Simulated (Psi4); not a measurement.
# Single-point calculation, with input and output: S3 (charge −1) (part 1 of 2)

- system: S3, charge −1, multiplicity 2
- method: MP2/CBS, UHF (Psi4 1.11)

The geometry comes from this level: GFN2-xTB.

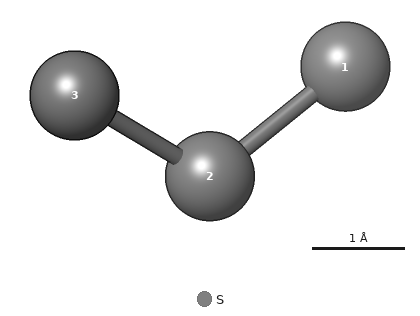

*The input geometry (ball-and-stick view, seen at a tilt; atoms are numbered from 1 in the order of the input).*

Bond lengths as drawn: S–S 1.98 Å.

**Input (s3.in)**
```
memory 1.6 GB

molecule system {
  -1 2
  S     -1.117260     0.295410     1.265730
  S      0.397110     0.584890     0.015760
  S      0.720140    -0.880310    -1.281490
  units angstrom
}

set globals {
  reference uhf
  scf_type df
  freeze_core true
  df_basis_mp2 def2-svp-ri
}

energy_value, wavefunction = energy('mp2/jun-cc-pv[dt]z', return_wfn=True)
```

Launched with:
```bash
psi4 s3.in s3.out -n 1
```

**Log**
```
Psi4 1.11 release

  //>>>>>>>>>>>>>>>>>>>>>>>>>>>>>>>>>>>//
  //          CBS Computations         //
  //<<<<<<<<<<<<<<<<<<<<<<<<<<<<<<<<<<<//

    -----------------------------------------------------------------------
                               Psi4 1.11 release

    h
    h
    h

    -----------------------------------------------------------------------

    Memory:     1.5 GiB
    Threads:    1
                ecpint, einsums, f̶o̶r̶t̶e̶, gauxc, gcp, g̶d̶m̶a̶, geometric, g̶p̶u̶_̶d̶f̶c̶c̶,
                i̶n̶t̶e̶g̶r̶a̶t̶o̶r̶x̶x̶, i̶p̶i̶, libefp, m̶d̶i̶, m̶p̶2̶d̶, m̶r̶c̶c̶, ooo,
                o̶p̶e̶n̶f̶e̶r̶m̶i̶o̶n̶p̶s̶i̶4̶, pcmsolver, p̶s̶i̶4̶f̶o̶c̶k̶c̶i̶, p̶s̶i̶x̶a̶s̶,
                p̶y̶e̶i̶n̶s̶u̶m̶s̶, r̶e̶s̶p̶, s̶i̶m̶i̶n̶t̶, s̶n̶s̶m̶p̶2̶,
                v̶2̶r̶d̶m̶_̶c̶a̶s̶s̶c̶f̶

   => Loading Basis Set <=

    Name: JUN-CC-PVTZ
    Role: ORBITAL
    Keyword: BASIS

         ---------------------------------------------------------
                                   SCF
                              UHF Reference
                        1 Threads,   1525 MiB Core
         ---------------------------------------------------------

  ==> Geometry <==

    Molecular point group: cs
    Full point group: Cs

    Geometry (in Bohr), charge = -1, multiplicity = 2:

       Center              X                  Y                   Z               Mass
    ------------   -----------------  -----------------  -----------------  -----------------
         S           -3.178747482054     0.621239503447     0.000000000000    31.972071174400
         S            0.522301310665     1.230001502875     0.000000000000    31.972071174400
         S            2.656446171389    -1.851241006322     0.000000000000    31.972071174400

  Running in cs symmetry.

  Rotational constants: A =      0.70295  B =      0.09376  C =      0.08273 [cm^-1]
  Rotational constants: A =  21073.86211  B =   2810.94154  C =   2480.12901 [MHz]
  Nuclear repulsion =  176.947933625269968

  Charge       = -1
  Multiplicity = 2
  Electrons    = 49
  Nalpha       = 25
  Nbeta        = 24

  ==> Algorithm <==

  SCF Algorithm Type is DF.
  DIIS enabled.
  MOM disabled.
  Fractional occupation disabled.
  Guess Type is SAD.
  Energy threshold   = 1.00e-08
  Density threshold  = 1.00e-08
  Integral threshold = 1.00e-12

  ==> Primary Basis <==

  Basis Set: JUN-CC-PVTZ
    Blend: JUN-CC-PVTZ
    Number of shells: 45
    Number of basis functions: 129
    Number of Cartesian functions: 147
    Spherical Harmonics?: true
    Max angular momentum: 3

   => Loading Basis Set <=

    Name: (JUN-CC-PVTZ AUX)
    Role: JKFIT
    Keyword: DF_BASIS_SCF

  ==> Integral Setup <==

  DFHelper Memory: AOs need 0.056 GiB; user supplied 1.118 GiB.
  SCF_SUBTYPE=INCORE selected. In-core MEM_DF algorithm will be used.
  Using in-core AOs.

  ==> MemDFJK: Density-Fitted J/K Matrices <==

    J tasked:                   Yes
    K tasked:                   Yes
    wK tasked:                   No
    Memory [MiB]:              1144
    Algorithm:                 Core
    Schwarz Cutoff:           1E-12
    Mask sparsity (%):       0.0000
    Fitting Condition:        1E-10

   => Auxiliary Basis Set <=

  Basis Set: (JUN-CC-PVTZ AUX)
    Blend: JUN-CC-PVTZ-JKFIT
    Number of shells: 123
    Number of basis functions: 411
    Number of Cartesian functions: 495
    Spherical Harmonics?: true
    Max angular momentum: 4

  Minimum eigenvalue in the overlap matrix is 4.4378886072E-04.
  Reciprocal condition number of the overlap matrix is 7.2156329965E-05.
    Using symmetric orthogonalization.

  ==> Pre-Iterations <==

  SCF Guess: Superposition of Atomic Densities via on-the-fly atomic UHF (no occupation information).

   -------------------------
    Irrep   Nso     Nmo
   -------------------------
     A'        87      87
     A"        42      42
   -------------------------
    Total     129     129
   -------------------------

  ==> Iterations <==

                           Total Energy        Delta E     RMS |[F,P]|

   @DF-UHF iter SAD: -1192.13872160468895   -1.19214e+03   0.00000e+00
   @DF-UHF iter   1: -1192.62808998127434   -4.89368e-01   3.23213e-03 ADIIS/DIIS
   @DF-UHF iter   2: -1192.67953543456792   -5.14455e-02   1.56334e-03 ADIIS/DIIS
   @DF-UHF iter   3: -1192.69194302985989   -1.24076e-02   4.48127e-04 ADIIS/DIIS
   @DF-UHF iter   4: -1192.69379769992111   -1.85467e-03   1.84089e-04 ADIIS/DIIS
   @DF-UHF iter   5: -1192.69439860511034   -6.00905e-04   6.89976e-05 DIIS
   @DF-UHF iter   6: -1192.69450009231082   -1.01487e-04   3.55642e-05 DIIS
   @DF-UHF iter   7: -1192.69453877605088   -3.86837e-05   1.94401e-05 DIIS
   @DF-UHF iter   8: -1192.69455419393216   -1.54179e-05   1.02430e-05 DIIS
   @DF-UHF iter   9: -1192.69455908988039   -4.89595e-06   3.85212e-06 DIIS
   @DF-UHF iter  10: -1192.69455972052083   -6.30640e-07   9.37284e-07 DIIS
   @DF-UHF iter  11: -1192.69455974711536   -2.65945e-08   3.12154e-07 DIIS
   @DF-UHF iter  12: -1192.69455975039114   -3.27577e-09   1.83324e-07 DIIS
   @DF-UHF iter  13: -1192.69455975200844   -1.61731e-09   1.28118e-07 DIIS
   @DF-UHF iter  14: -1192.69455975308369   -1.07525e-09   1.11363e-07 DIIS
   @DF-UHF iter  15: -1192.69455975410324   -1.01954e-09   7.99803e-08 DIIS
   @DF-UHF iter  16: -1192.69455975507071   -9.67475e-10   5.02704e-08 DIIS
   @DF-UHF iter  17: -1192.69455975544793   -3.77213e-10   2.58565e-08 DIIS
   @DF-UHF iter  18: -1192.69455975552887   -8.09450e-11   1.02358e-08 DIIS
   @DF-UHF iter  19: -1192.69455975553501   -6.13909e-12   4.35635e-09 DIIS
  Energy and wave function converged.

  ==> Post-Iterations <==

   @Spin Contamination Metric:   3.169129513E-02
   @S^2 Expected:                7.500000000E-01
   @S^2 Observed:                7.816912951E-01
   @S   Expected:                5.000000000E-01
   @S   Observed:                5.000000000E-01

    Orbital Energies [Eh]
    ---------------------

    Alpha Occupied:

       1Ap   -91.864598     2Ap   -91.758920     3Ap   -91.758567
       4Ap    -8.858475     5Ap    -8.759963     6Ap    -8.759587
       1App   -6.548275     7Ap    -6.537508     8Ap    -6.535747
       2App   -6.444145     3App   -6.443718     9Ap    -6.439986
      10Ap    -6.439619    11Ap    -6.438116    12Ap    -6.437749
      13Ap    -0.916218    14Ap    -0.744930    15Ap    -0.592423
       4App   -0.350567    16Ap    -0.341326    17Ap    -0.323403
       5App   -0.207379    18Ap    -0.169200    19Ap    -0.164154
       6App   -0.134368

    Alpha Virtual:

      20Ap     0.174095    21Ap     0.176478    22Ap     0.209630
       7App    0.227282    23Ap     0.236517    24Ap     0.237189
       8App    0.241717     9App    0.244209    25Ap     0.257820
      26Ap     0.291262    27Ap     0.299595    28Ap     0.334250
      29Ap     0.366533    30Ap     0.395231    10App    0.410367
      11App    0.436171    31Ap     0.445548    32Ap     0.482985
      33Ap     0.492924    34Ap     0.496755    12App    0.500808
      35Ap     0.504264    13App    0.520309    14App    0.556586
      36Ap     0.573255    37Ap     0.577785    15App    0.608834
      38Ap     0.611126    39Ap     0.649600    16App    0.704072
      40Ap     0.746987    17App    0.784038    41Ap     0.793307
      42Ap     0.826830    18App    0.827809    19App    0.831863
      43Ap     0.837398    44Ap     0.842555    45Ap     0.846492
      20App    0.855296    46Ap     0.882598    47Ap     0.934501
      21App    0.947526    48Ap     0.950189    22App    0.952579
      49Ap     0.973378    50Ap     0.992241    51Ap     1.067827
      23App    1.076138    52Ap     1.083998    24App    1.141403
      53Ap     1.147214    54Ap     1.254670    55Ap     1.279450
      56Ap     1.508814    57Ap     1.653984    25App    1.890685
      58Ap     1.952906    26App    1.961846    59Ap     1.979436
      27App    2.002698    60Ap     2.011270    61Ap     2.065054
      62Ap     2.148800    28App    2.150326    63Ap     2.154524
      29App    2.158127    30App    2.169818    64Ap     2.177111
      65Ap     2.199652    31App    2.200721    66Ap     2.213597
      32App    2.226124    67Ap     2.230157    68Ap     2.239093
      33App    2.242361    69Ap     2.270546    70Ap     2.272372
      34App    2.283124    35App    2.285608    36App    2.305980
      71Ap     2.364646    72Ap     2.383529    37App    2.466014
      73Ap     2.470459    74Ap     2.489406    38App    2.491924
      75Ap     2.537640    39App    2.546577    76Ap     2.555387
      40App    2.565492    77Ap     2.598665    78Ap     2.642385
      79Ap     2.943430    80Ap     3.000850    41App    3.004596
      42App    3.016893    81Ap     3.054321    82Ap     3.110792
      83Ap     3.771105    84Ap     3.889084    85Ap     4.469042
      86Ap     5.450702    87Ap     5.932451

    Beta Occupied:

       1Ap   -91.858127     2Ap   -91.756077     3Ap   -91.755755
       4Ap    -8.851269     5Ap    -8.756880     6Ap    -8.756538
       7Ap    -6.533389     8Ap    -6.532617     1App   -6.521019
       9Ap    -6.439146    10Ap    -6.438799    11Ap    -6.436398
      12Ap    -6.436051     2App   -6.431182     3App   -6.430884
      13Ap    -0.885536    14Ap    -0.726011    15Ap    -0.539220
      16Ap    -0.326699    17Ap    -0.314525     4App   -0.255699
      18Ap    -0.160045    19Ap    -0.159436     5App   -0.126418

    Beta Virtual:

      20Ap     0.174611     6App    0.174711    21Ap     0.177225
      22Ap     0.210285     7App    0.231994    23Ap     0.237274
      24Ap     0.237485     8App    0.243928    25Ap     0.257565
       9App    0.257769    26Ap     0.290166    27Ap     0.309836
      28Ap     0.339362    29Ap     0.370471    30Ap     0.396841
      10App    0.416987    11App    0.447248    31Ap     0.447500
      32Ap     0.482930    33Ap     0.498458    34Ap     0.500663
      35Ap     0.515165    12App    0.515424    13App    0.528525
      14App    0.573226    36Ap     0.573331    37Ap     0.584239
      38Ap     0.615045    15App    0.621347    39Ap     0.652938
      16App    0.719821    40Ap     0.749114    17App    0.790510
      41Ap     0.793821    42Ap     0.827535    43Ap     0.840455
      44Ap     0.844617    18App    0.856012    19App    0.858179
      45Ap     0.860414    20App    0.878128    46Ap     0.884294
      47Ap     0.944770    48Ap     0.961958    21App    0.967317
      22App    0.968204    49Ap     0.982775    50Ap     0.996719
      51Ap     1.074870    23App    1.104010    52Ap     1.106948
      53Ap     1.159233    24App    1.172343    54Ap     1.261651
      55Ap     1.284413    56Ap     1.514043    57Ap     1.662077
      25App    1.903111    58Ap     1.965258    26App    1.972820
      59Ap     1.979486    60Ap     2.022814    27App    2.026957
      61Ap     2.078127    28App    2.162047    62Ap     2.163206
      63Ap     2.167446    29App    2.170670    30App    2.182625
      64Ap     2.189078    65Ap     2.204135    66Ap     2.218412
      31App    2.219000    32App    2.236249    67Ap     2.237390
      68Ap     2.245577    33App    2.254249    69Ap     2.275799
      70Ap     2.276637    34App    2.294297    35App    2.298570
      36App    2.317158    71Ap     2.366387    72Ap     2.392182
      73Ap     2.485751    37App    2.490454    74Ap     2.496502
      38App    2.518157    75Ap     2.541535    76Ap     2.560089
      39App    2.566473    40App    2.584672    77Ap     2.602043
      78Ap     2.645603    79Ap     2.947147    80Ap     3.004722
      41App    3.016681    42App    3.035594    81Ap     3.055323
      82Ap     3.111395    83Ap     3.773074    84Ap     3.892089
      85Ap     4.477001    86Ap     5.455478    87Ap     5.940829

    Final Occupation by Irrep:
             Ap   App
    DOCC [    19,    5 ]
    SOCC [     0,    1 ]
    NA   [    19,    6 ]
    NB   [    19,    5 ]

  @DF-UHF Final Energy: -1192.69455975553501

   => Energetics <=

    Nuclear Repulsion Energy =            176.9479336252699682
    One-Electron Energy =               -2011.8883272711859718
    Two-Electron Energy =                 642.2458338903811637
    Total Energy =                      -1192.6945597555347831

  UHF NO Occupations:
  HONO-2 :    4App 1.9950177
  HONO-1 :    5App 1.9938436
  HONO-0 :    6App 1.0000000
  LUNO+0 :    7App 0.0061564
  LUNO+1 :    8App 0.0049823
  LUNO+2 :   20 Ap 0.0028876
  LUNO+3 :   21 Ap 0.0007826

Computation Completed

Properties will be evaluated at   0.000000,   0.000000,   0.000000 [a0]

Properties computed using the SCF density matrix

 Multipole Moments:

 ------------------------------------------------------------------------------------
     Multipole            Electronic (a.u.)      Nuclear  (a.u.)        Total (a.u.)
 ------------------------------------------------------------------------------------

 L = 1.  Multiply by 2.5417464519 to convert [e a0] to [Debye]
 Dipole X            :          0.2027261            0.0000000            0.2027261
 Dipole Y            :          0.4622472            0.0000000            0.4622472
 Dipole Z            :          0.0000000            0.0000000            0.0000000
 Magnitude           :                                                    0.5047478

 ------------------------------------------------------------------------------------

	total time  =          3 seconds =       0.05 minutes

  //>>>>>>>>>>>>>>>>>>>>>>>>>>>>>>>>>>>//
  //               DFMP2               //
  //<<<<<<<<<<<<<<<<<<<<<<<<<<<<<<<<<<<//

   => Loading Basis Set <=

    Name: DEF2-SVP-RI
    Role: RIFIT
    Keyword: DF_BASIS_MP2

	 --------------------------------------------------------
	                          DF-MP2
	      2nd-Order Density-Fitted Moller-Plesset Theory
	              UMP2 Wavefunction,   1 Threads

	 --------------------------------------------------------

	 --------------------------------------------------------
	                 NBF =   129, NAUX =   186
	 --------------------------------------------------------
	   CLASS    FOCC     OCC    AOCC    AVIR     VIR    FVIR
	   ALPHA      15      25      10     104     104       0
	    BETA      15      24       9     105     105       0
	 --------------------------------------------------------
```

Cost: the Psi4 run behind this (3 atoms in its input) took 7.5 s of wall time on one thread of Intel Xeon Platinum 8488C (Sapphire Rapids). The host was shared with other jobs, which can slow a run.
